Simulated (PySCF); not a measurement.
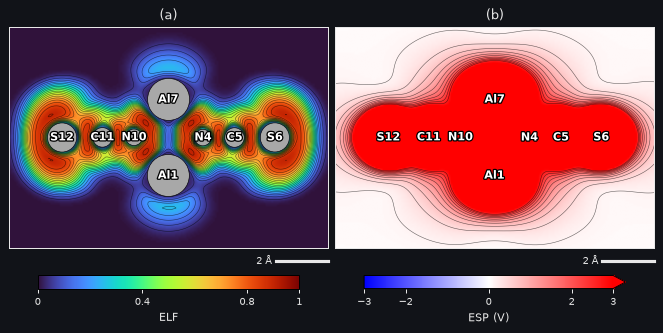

*C$_{2}$H$_{4}$Al$_{2}$N$_{2}$S$_{2}$ ((H2Al-mu-NCS)2). (a) electron localisation function; (b) molecular electrostatic potential on the plane of atoms Al1, N4 and C5. Grey discs cover the atomic cores in the ELF map.*

Geometry: PBE0-D3(BJ)/def2-SVP.

Computed with PBE0/pcSseg-1 Al:pcSseg-2, SCF density, gas phase, non-relativistic (PySCF 2.14.0).

The calculation's input:

```
{"job": {"kind": "nmr", "xc": "PBE0", "basis": {"default": "pcSseg-1", "Al": "pcSseg-2"}}, "charge": 0, "multiplicity": 1}
Al     1.344728     0.305273    -0.521162
H      1.433620     0.844575    -2.006614
H      2.575127     0.074048     0.448699
N      0.128534    -1.255588    -0.440000
C      0.219524    -2.393579    -0.868765
S      0.334347    -3.847683    -1.416415
Al    -1.312463    -0.329119     0.556034
H     -1.370273    -0.862756     2.045183
H     -2.562298    -0.106647    -0.389872
N     -0.106850     1.240324     0.452736
C     -0.215639     2.389705     0.844972
S     -0.352897     3.858709     1.346185
```

Command:

```sh
OMP_NUM_THREADS=1 python probes_run.py task.json out
```

**Describe what can be read from this map.**

Atoms in the plane: Al, N, C and S.
C–N (1.22 Å): the ELF peaks at about 0.90 between the atoms: a multiple bond.
C–S (1.56 Å): the ELF peaks at about 0.90 between the atoms; a covalent bond.
Al–N (1.98 Å): the ELF peaks at about 0.90 in the valence shell of N, 0.7 Å from its nucleus, and is about 0.70 at the midpoint.
The ELF also peaks beside S12 and S6, away from the bonds: lone-pair regions.
The potential has no marked negative region in this plane.

The PBE0/pcSseg-1 Al:pcSseg-2 NMR shielding run behind this (12 atoms in its input) took 34 s of wall time on one thread of Arm Neoverse V2, with a peak memory of 1.1 GiB. The host was shared, so the time is rough.
